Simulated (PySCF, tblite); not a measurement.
# C₅H₇N₃O, a solvent cluster: infrared bands, interaction energy, NMR shifts and electronic excitations, part 3 of 4

tblite 0.8.0 and PySCF 2.14.0. Atoms count from 0, parts from 1. The steps go on from the part before.

## 5. NMR shieldings: PBE0/pcSseg-1

What the job is given:

```
{"job": {"kind": "nmr", "xc": "PBE0", "basis": "pcSseg-1"}, "charge": 0, "multiplicity": 1, "parts": [{"atoms": "0-3", "charge": 0, "multiplicity": 1}, {"atoms": "4-9", "charge": 0, "multiplicity": 1}, {"atoms": "10-15", "charge": 0, "multiplicity": 1}]}
N     -0.381983     0.195074    -1.282671
C      0.356989    -0.474068    -1.924031
O      1.056493    -0.992941    -2.691420
H     -0.799380     0.193429    -0.366418
C     -2.312713     0.169981     3.719312
C     -1.849776     0.157317     2.369746
N     -1.473572     0.142617     1.289253
H     -3.382370     0.382896     3.737134
H     -2.128198    -0.802213     4.175333
H     -1.784657     0.940575     4.279616
C     -7.905292     1.533864     4.027654
C     -6.521890     1.162958     4.025590
N     -5.417200     0.868757     4.025955
H     -8.438120     0.952648     4.779616
H     -7.995034     2.595118     4.258099
H     -8.335830     1.337697     3.046237
```

Level: GIAO PBE0/pcSseg-1 NMR shielding, non-relativistic, gas phase.

The log of the run:

```text
coarse grid: 14048 points
cycle   1  E = -433.4515579577  dE =  1.198e+00  |g| = 8.360e-01  |ddm| = 3.552e+00
cycle   2  E = -433.1116579479  dE =  3.399e-01  |g| = 1.576e+00  |ddm| = 1.408e+00
cycle   3  E = -433.5822306197  dE = -4.706e-01  |g| = 2.375e-01  |ddm| = 9.717e-01
cycle   4  E = -433.5928947178  dE = -1.066e-02  |g| = 8.606e-02  |ddm| = 1.713e-01
cycle   5  E = -433.5942827362  dE = -1.388e-03  |g| = 2.745e-02  |ddm| = 6.008e-02
cycle   6  E = -433.5944073306  dE = -1.246e-04  |g| = 1.525e-02  |ddm| = 2.358e-02
cycle   7  E = -433.5944538364  dE = -4.651e-05  |g| = 1.831e-03  |ddm| = 8.747e-03
cycle   8  E = -433.5944544469  dE = -6.104e-07  |g| = 5.709e-04  |ddm| = 1.259e-03
final grid: 137832 points
cycle   9  E = -433.6533919713  dE = -1.966e-05  |g| = 1.191e-02  |ddm| = 2.588e-02
cycle  10  E = -433.6533182296  dE =  7.374e-05  |g| = 2.299e-02  |ddm| = 1.865e-02
cycle  11  E = -433.6534174066  dE = -9.918e-05  |g| = 3.496e-03  |ddm| = 1.372e-02
cycle  12  E = -433.6534200927  dE = -2.686e-06  |g| = 5.344e-04  |ddm| = 2.240e-03
cycle  13  E = -433.6534201410  dE = -4.834e-08  |g| = 1.868e-04  |ddm| = 3.709e-04
cycle  14  E = -433.6534201463  dE = -5.251e-09  |g| = 1.045e-04  |ddm| = 1.528e-04
cycle  15  E = -433.6534201485  dE = -2.192e-09  |g| = 2.200e-05  |ddm| = 6.292e-05
cycle  16  E = -433.6534201486  dE = -1.035e-10  |g| = 5.510e-06  |ddm| = 1.408e-05
converged SCF energy = -433.6534201486

GIAO shielding tensors (ppm)
atom      isotropic    diamagn.    paramagn.     s11        s22        s33       span
  0 N      226.874     329.506    -102.633    155.363    174.648    350.611    195.247
  1 C       60.686     260.437    -199.751    -53.545    -45.178    280.781    334.326
  2 O      215.008     401.727    -186.719     94.001    158.500    392.523    298.522
  3 H       25.569      30.487      -4.918     14.097     14.285     48.325     34.228
  4 C      187.337     254.373     -67.036    179.415    181.253    201.343     21.928
  5 C       64.470     271.064    -206.594    -50.120    -48.639    292.169    342.289
  6 N       -1.828     343.289    -345.118   -163.108   -157.587    315.211    478.319
  7 H       27.800      25.021       2.779     20.053     22.557     40.791     20.738
  8 H       30.147      29.202       0.945     25.503     28.329     36.610     11.107
  9 H       30.147      29.502       0.645     25.548     28.270     36.622     11.075
 10 C      186.655     251.758     -65.104    179.699    179.836    200.430     20.731
 11 C       65.626     272.260    -206.634    -47.964    -47.706    292.548    340.512
 12 N      -17.256     342.595    -359.851   -183.058   -182.602    313.893    496.951
 13 H       29.683      18.992      10.690     24.891     27.538     36.619     11.728
 14 H       29.655      24.127       5.528     24.853     27.614     36.499     11.646
 15 H       29.626      31.043      -1.417     24.803     27.728     36.346     11.543

== part 1 alone, relaxed ==
coarse grid: 3856 points
cycle   1  E = -168.3712817039  dE =  6.167e-01  |g| = 6.694e-01  |ddm| = 1.855e+00
cycle   2  E = -168.1549085095  dE =  2.164e-01  |g| = 1.287e+00  |ddm| = 9.750e-01
cycle   3  E = -168.4427984467  dE = -2.879e-01  |g| = 2.361e-01  |ddm| = 7.242e-01
cycle   4  E = -168.4537929504  dE = -1.099e-02  |g| = 6.000e-02  |ddm| = 1.577e-01
cycle   5  E = -168.4545317172  dE = -7.388e-04  |g| = 1.091e-02  |ddm| = 4.000e-02
cycle   6  E = -168.4545582118  dE = -2.649e-05  |g| = 1.843e-03  |ddm| = 8.436e-03
cycle   7  E = -168.4545588927  dE = -6.809e-07  |g| = 2.038e-04  |ddm| = 1.113e-03
final grid: 38784 points
cycle   8  E = -168.4812802815  dE =  8.771e-06  |g| = 1.112e-02  |ddm| = 1.202e-02
cycle   9  E = -168.4811879599  dE =  9.232e-05  |g| = 2.463e-02  |ddm| = 1.784e-02
cycle  10  E = -168.4813021174  dE = -1.142e-04  |g| = 1.360e-03  |ddm| = 1.323e-02
cycle  11  E = -168.4813025389  dE = -4.215e-07  |g| = 2.427e-04  |ddm| = 8.402e-04
cycle  12  E = -168.4813025492  dE = -1.030e-08  |g| = 5.063e-05  |ddm| = 1.534e-04
cycle  13  E = -168.4813025497  dE = -4.891e-10  |g| = 1.215e-05  |ddm| = 3.501e-05
converged SCF energy = -168.4813025497

GIAO shielding tensors (ppm)
atom      isotropic    diamagn.    paramagn.     s11        s22        s33       span
  0 N      238.430     327.246     -88.816    168.398    197.664    349.228    180.830
  1 C       59.077     258.967    -199.891    -56.286    -46.286    279.802    336.088
  2 O      198.253     399.232    -200.979     63.524    142.674    388.560    325.036
  3 H       29.434      31.022      -1.588     22.686     22.947     42.668     19.983

== part 2 alone, relaxed ==
coarse grid: 5096 points
cycle   1  E = -132.5190448343  dE =  2.820e-01  |g| = 4.011e-01  |ddm| = 2.136e+00
cycle   2  E = -132.3929172096  dE =  1.261e-01  |g| = 8.652e-01  |ddm| = 1.013e+00
cycle   3  E = -132.5592266290  dE = -1.663e-01  |g| = 7.312e-02  |ddm| = 6.487e-01
cycle   4  E = -132.5604528946  dE = -1.226e-03  |g| = 2.292e-02  |ddm| = 6.605e-02
cycle   5  E = -132.5605743652  dE = -1.215e-04  |g| = 3.749e-03  |ddm| = 1.823e-02
cycle   6  E = -132.5605776160  dE = -3.251e-06  |g| = 7.324e-04  |ddm| = 3.120e-03
final grid: 49528 points
cycle   7  E = -132.5768148472  dE = -1.161e-05  |g| = 4.650e-03  |ddm| = 1.367e-02
cycle   8  E = -132.5768152512  dE = -4.040e-07  |g| = 4.521e-03  |ddm| = 6.385e-03
cycle   9  E = -132.5768201474  dE = -4.896e-06  |g| = 4.461e-04  |ddm| = 2.917e-03
cycle  10  E = -132.5768201837  dE = -3.628e-08  |g| = 2.073e-04  |ddm| = 4.235e-04
cycle  11  E = -132.5768201922  dE = -8.491e-09  |g| = 4.458e-05  |ddm| = 1.362e-04
cycle  12  E = -132.5768201926  dE = -4.660e-10  |g| = 4.028e-06  |ddm| = 2.995e-05
converged SCF energy = -132.5768201926

GIAO shielding tensors (ppm)
atom      isotropic    diamagn.    paramagn.     s11        s22        s33       span
  0 C      186.262     249.546     -63.284    179.857    179.859    199.071     19.214
  1 C       66.766     260.820    -194.054    -45.951    -45.950    292.199    338.150
  2 N      -31.987     339.798    -371.785   -203.568   -203.565    311.173    514.741
  3 H       29.795      28.302       1.494     25.203     27.740     36.444     11.241
  4 H       29.796      28.302       1.494     25.203     27.740     36.444     11.241
  5 H       29.796      28.302       1.494     25.203     27.740     36.444     11.241
```

Wall time 30 s (1 thread of Arm Neoverse V1, shared host); peak memory 0.84 GiB.

The references, computed at this level on geometries of the same kind, shield at (ppm): ¹H TMS 31.72, ¹³C TMS 186.9, ¹⁵N NH3 267.7, ¹⁷O H2O 336.1. Their shielding less the atom's gives the shift. The references are single molecules in the gas phase, so shifts against H2O, NH3, PH3, H3PO4 or CFCl3 are not on the usual liquid scales and can be off by tens of ppm.

```
atoms                         environment  σ (ppm)  δ (ppm)
   C1               carbon bonded to N, O     60.7    126.2
   C5               carbon bonded to C, N     64.5    122.5
  C11               carbon bonded to C, N     65.6    121.3
  C10             carbon bonded to C, 3 H    186.7      0.3
   C4             carbon bonded to C, 3 H    187.3     -0.4
   H3  hydrogen on a nitrogen bonded to C    25.57     6.15
   H7    hydrogen on a carbon bonded to C    27.80     3.92
  H15    hydrogen on a carbon bonded to C    29.63     2.09
  H14    hydrogen on a carbon bonded to C    29.66     2.06
  H13    hydrogen on a carbon bonded to C    29.68     2.03
   H9    hydrogen on a carbon bonded to C    30.15     1.57
   H8    hydrogen on a carbon bonded to C    30.15     1.57
  N12                nitrogen bonded to C    -17.3    285.0
   N6                nitrogen bonded to C     -1.8    269.6
   N0             nitrogen bonded to C, H    226.9     40.9
   O2                  oxygen bonded to C    215.0    121.1
```

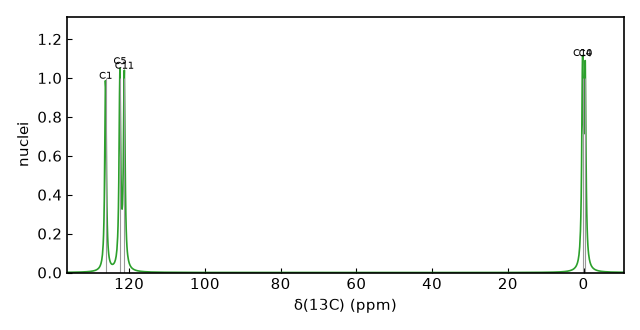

¹³C lines at the computed shifts, without couplings. Lines are broadened to a width of 0.51 ppm (Lorentzian).

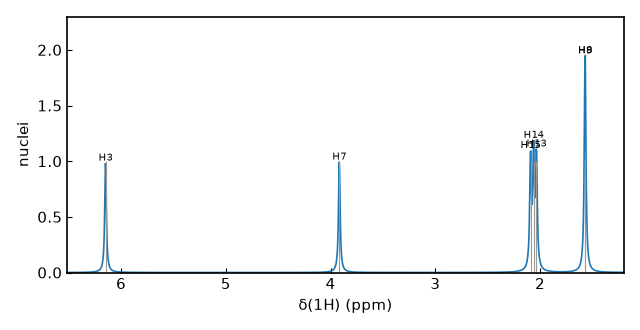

¹H lines at the computed shifts, without couplings. Lines are broadened to a width of 0.02 ppm (Lorentzian).

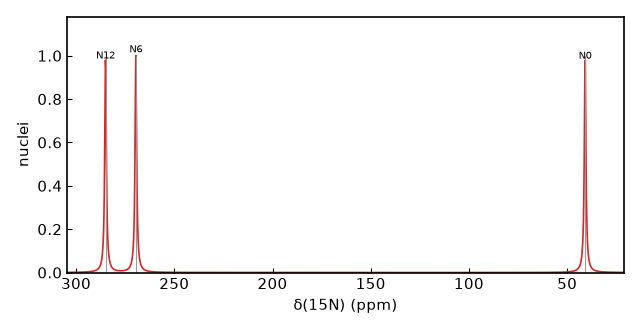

¹⁵N lines at the computed shifts, without couplings. Lines are broadened to a width of 0.98 ppm (Lorentzian).

The run also stored atomic charges by several schemes (e):

```
atoms  Mulliken    IAO  Hirshfeld  ESP fit
   N0     -0.47  -0.50      -0.24    -0.69
   C1      0.58   0.51       0.22     0.65
   O2     -0.37  -0.40      -0.23    -0.43
   C4     -0.24  -0.48      -0.09    -0.63
   C5      0.10   0.20       0.12     0.51
   N6     -0.37  -0.27      -0.17    -0.53
  C10     -0.23  -0.47      -0.07    -0.59
  C11      0.07   0.18       0.11     0.53
  N12     -0.32  -0.27      -0.19    -0.56
```

IAO charges:

N0 -0.50; C1 0.51; O2 -0.40; H3 0.30; C4 -0.48; C5 0.20; N6 -0.27; H7 0.21; H8 0.19; H9 0.19; C10 -0.47; C11 0.18; N12 -0.27; H13 0.19; H14 0.20; H15 0.20

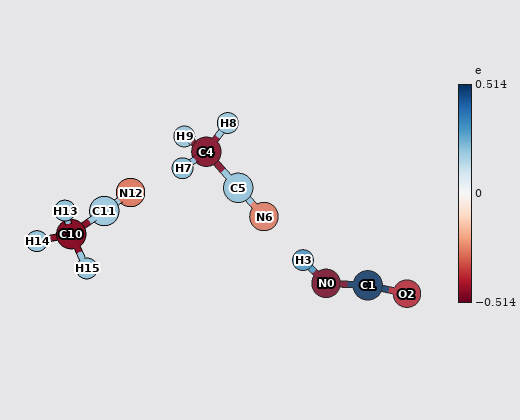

IAO charges, as colours on the atoms.

Mayer bond orders: N0–C1 2.02, C1–O2 2.01, C4–C5 1.06, C5–N6 2.92, C10–C11 1.04, C11–N12 2.98.

Against the parts alone, each relaxed by itself:

```
atom  σ alone (ppm)  σ in the cluster  shift on binding (ppm)
  N6         -31.99             -1.83                  -30.16
  O2         198.25            215.01                  -16.75
 N12         -31.99            -17.26                  -14.73
  N0         238.43            226.87                  +11.56
  C5          66.77             64.47                   +2.30
  H3          29.43             25.57                   +3.86
  H7          29.80             27.80                   +1.99
  H8          29.80             30.15                   -0.35
  H9          29.80             30.15                   -0.35
```

## 6. TDDFT and polarisability: CAM-B3LYP/def2-SVP

The job, as its differences from that of step 5:

```diff
@@ -1,2 +1,2 @@
-{"job": {"kind": "nmr", "xc": "PBE0", "basis": "pcSseg-1"}, "charge": 0, "multiplicity": 1, "parts": [{"atoms": "0-3", "charge": 0, "multiplicity": 1}, {"atoms": "4-9", "charge": 0, "multiplicity": 1}, {"atoms": "10-15", "charge": 0, "multiplicity": 1}]}
+{"job": {"kind": "uv", "xc": "CAM-B3LYP", "basis": "def2-SVP", "nstates": 6, "ntriplets": 2, "ip": false}, "charge": 0, "multiplicity": 1, "parts": [{"atoms": "0-3", "charge": 0, "multiplicity": 1}, {"atoms": "4-9", "charge": 0, "multiplicity": 1}, {"atoms": "10-15", "charge": 0, "multiplicity": 1}]}
 N     -0.381983     0.195074    -1.282671
```

Method: TDDFT CAM-B3LYP/def2-SVP, vertical, gas phase, core orbitals frozen in the response.

The log of the run:

```text
coarse grid: 14048 points
cycle   1  E = -433.4041262889  dE =  1.254e+00  |g| = 9.160e-01  |ddm| = 4.422e+00
cycle   2  E = -433.1733374191  dE =  2.308e-01  |g| = 1.460e+00  |ddm| = 1.671e+00
cycle   3  E = -433.5824092713  dE = -4.091e-01  |g| = 1.460e-01  |ddm| = 1.026e+00
cycle   4  E = -433.5858631530  dE = -3.454e-03  |g| = 7.477e-02  |ddm| = 1.437e-01
cycle   5  E = -433.5869880776  dE = -1.125e-03  |g| = 1.691e-02  |ddm| = 6.301e-02
cycle   6  E = -433.5870354401  dE = -4.736e-05  |g| = 9.427e-03  |ddm| = 1.946e-02
cycle   7  E = -433.5870530909  dE = -1.765e-05  |g| = 1.798e-03  |ddm| = 7.051e-03
cycle   8  E = -433.5870538390  dE = -7.481e-07  |g| = 3.184e-04  |ddm| = 2.196e-03
final grid: 137832 points
cycle   9  E = -433.6650633553  dE = -3.048e-05  |g| = 3.868e-03  |ddm| = 2.194e-02
cycle  10  E = -433.6650620506  dE =  1.305e-06  |g| = 4.848e-03  |ddm| = 6.576e-03
cycle  11  E = -433.6650667065  dE = -4.656e-06  |g| = 1.109e-03  |ddm| = 3.622e-03
cycle  12  E = -433.6650669578  dE = -2.513e-07  |g| = 1.647e-04  |ddm| = 8.667e-04
cycle  13  E = -433.6650669623  dE = -4.494e-09  |g| = 9.077e-05  |ddm| = 2.041e-04
cycle  14  E = -433.6650669639  dE = -1.623e-09  |g| = 2.481e-05  |ddm| = 7.844e-05
cycle  15  E = -433.6650669641  dE = -1.354e-10  |g| = 5.260e-06  |ddm| = 2.277e-05
converged SCF energy = -433.6650669641

Static polarisability (au): isotropic 67.037, principal 44.618 56.906 99.586

Singlet excitations
state   eV       nm        f      main configurations
  1   7.0884    174.9   0.00264   H->L+6 0.97
  2   7.9744    155.5   0.01061   H-1->L+6 0.58, H->L+9 0.25, H->L+10 0.10
  3   7.9950    155.1   0.00084   H-2->L+3 0.62, H-3->L+4 0.21
  4   8.0192    154.6   0.00000   H-5->L 0.37, H-4->L+1 0.35, H-4->L 0.11
  5   8.3804    147.9   0.00625   H-3->L+3 0.45, H-2->L+4 0.38
  6   8.3942    147.7   0.00284   H-4->L+1 0.47, H-5->L 0.46

Triplet excitations (Tamm-Dancoff, eV): 6.5717 6.5971

== part 1 alone, relaxed ==
coarse grid: 3856 points
cycle   1  E = -168.3504302538  dE =  6.165e-01  |g| = 7.171e-01  |ddm| = 2.411e+00
cycle   2  E = -168.2240190660  dE =  1.264e-01  |g| = 1.127e+00  |ddm| = 1.173e+00
cycle   3  E = -168.4460486006  dE = -2.220e-01  |g| = 1.607e-01  |ddm| = 7.479e-01
cycle   4  E = -168.4509827451  dE = -4.934e-03  |g| = 4.587e-02  |ddm| = 1.325e-01
cycle   5  E = -168.4514257301  dE = -4.430e-04  |g| = 4.862e-03  |ddm| = 3.387e-02
cycle   6  E = -168.4514315097  dE = -5.780e-06  |g| = 1.345e-03  |ddm| = 6.407e-03
final grid: 38784 points
cycle   7  E = -168.4839379888  dE = -5.825e-06  |g| = 3.480e-03  |ddm| = 8.939e-03
cycle   8  E = -168.4839328808  dE =  5.108e-06  |g| = 6.261e-03  |ddm| = 5.992e-03
cycle   9  E = -168.4839403463  dE = -7.465e-06  |g| = 1.606e-04  |ddm| = 3.901e-03
cycle  10  E = -168.4839403502  dE = -3.934e-09  |g| = 1.341e-04  |ddm| = 2.289e-04
cycle  11  E = -168.4839403544  dE = -4.150e-09  |g| = 2.447e-05  |ddm| = 1.042e-04
cycle  12  E = -168.4839403546  dE = -2.614e-10  |g| = 6.501e-06  |ddm| = 4.186e-05
converged SCF energy = -168.4839403546

Static polarisability (au): isotropic 15.652, principal 8.718 9.659 28.581

Singlet excitations
state   eV       nm        f      main configurations
  1   6.9275    179.0   0.00164   H->L 0.92
  2   7.9657    155.6   0.01371   H-1->L 0.59, H->L+2 0.37
  3   8.6553    143.2   0.00834   H->L+1 0.86
  4   8.8365    140.3   0.00194   H-1->L+2 0.92
  5   9.0693    136.7   0.01685   H-1->L+1 0.90
  6  11.2277    110.4   0.23374   H-1->L+3 0.56, H->L+2 0.24, H-1->L 0.14

Triplet excitations (Tamm-Dancoff, eV): 6.4756 6.4801

== part 2 alone, relaxed ==
coarse grid: 5096 points
cycle   1  E = -132.5006636787  dE =  3.078e-01  |g| = 4.592e-01  |ddm| = 2.583e+00
cycle   2  E = -132.4070464335  dE =  9.362e-02  |g| = 8.312e-01  |ddm| = 9.744e-01
cycle   3  E = -132.5565937939  dE = -1.495e-01  |g| = 3.562e-02  |ddm| = 5.695e-01
cycle   4  E = -132.5568617321  dE = -2.679e-04  |g| = 1.650e-02  |ddm| = 6.483e-02
cycle   5  E = -132.5569326208  dE = -7.089e-05  |g| = 2.361e-03  |ddm| = 1.937e-02
cycle   6  E = -132.5569339913  dE = -1.370e-06  |g| = 9.008e-04  |ddm| = 4.038e-03
final grid: 49528 points
cycle   7  E = -132.5798628323  dE = -1.138e-05  |g| = 2.638e-03  |ddm| = 1.376e-02
cycle   8  E = -132.5798628528  dE = -2.045e-08  |g| = 2.723e-03  |ddm| = 4.133e-03
cycle   9  E = -132.5798644660  dE = -1.613e-06  |g| = 7.807e-04  |ddm| = 2.171e-03
cycle  10  E = -132.5798645930  dE = -1.270e-07  |g| = 1.128e-04  |ddm| = 5.590e-04
cycle  11  E = -132.5798645955  dE = -2.477e-09  |g| = 1.698e-05  |ddm| = 1.053e-04
cycle  12  E = -132.5798645956  dE = -7.563e-11  |g| = 3.087e-06  |ddm| = 2.169e-05
converged SCF energy = -132.5798645956

Static polarisability (au): isotropic 22.680, principal 17.637 17.638 32.765

Singlet excitations
state   eV       nm        f      main configurations
  1   8.0210    154.6   0.00000   H->L+2 0.27, H-1->L+1 0.27, H->L+1 0.19
  2   8.3978    147.6   0.00275   H->L+2 0.30, H-1->L+1 0.30, H-1->L+2 0.16
  3   8.3978    147.6   0.00275   H-1->L+2 0.30, H->L+1 0.30, H-1->L+1 0.16
  4   9.7424    127.3   0.02392   H-2->L+1 0.90
  5   9.7424    127.3   0.02393   H-2->L+2 0.90
  6   9.9250    124.9   0.00041   H->L 0.96

Triplet excitations (Tamm-Dancoff, eV): 6.5979 7.2073
```

Wall time 36 s (1 thread of Arm Neoverse V1, shared host); peak memory 0.87 GiB.

The orbitals next to the gap, with their largest atomic shares:

```
orbital      eV                         atoms
 HOMO−3  -11.12      N6 50 %, C5 31 %, C4 8 %
 HOMO−2  -10.94     N6 45 %, C5 25 %, C4 12 %
 HOMO−1   -9.03      N0 55 %, O2 35 %, C1 7 %
   HOMO   -8.70      N0 53 %, O2 37 %, C1 8 %
   LUMO    1.76  C11 39 %, N12 34 %, H13 10 %
 LUMO+1    1.77  C11 39 %, N12 34 %, H14 14 %
 LUMO+2    2.03  H13 25 %, H14 24 %, H15 24 %
```

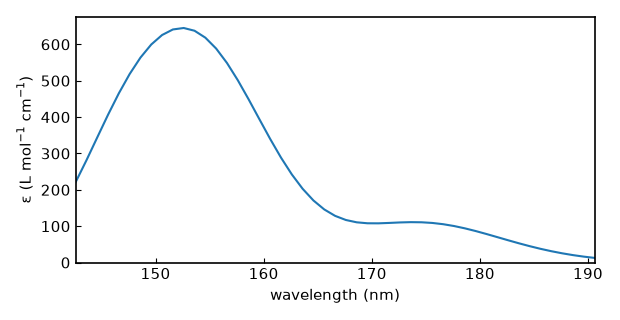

Absorption spectrum: each of the 6 states is a Gaussian band of 0.4 eV half-width at 1/e. Beyond the last state computed it falls off for lack of states.

Ground-state properties from the same run:

```
           property  computed
  dipole moment (D)     11.32
polarisability (Å³)      9.93
 HOMO–LUMO gap (eV)     10.45
      −ε(HOMO) (eV)      8.70
```

Against the parts alone, each relaxed by itself:

```
part  S1 alone (eV)      f  α alone (Å³)
   1           6.93  0.002          2.32
   2           8.02  0.000          3.36
   3           8.02  0.000          3.36
```

(Part 3 of 4 ends here.)
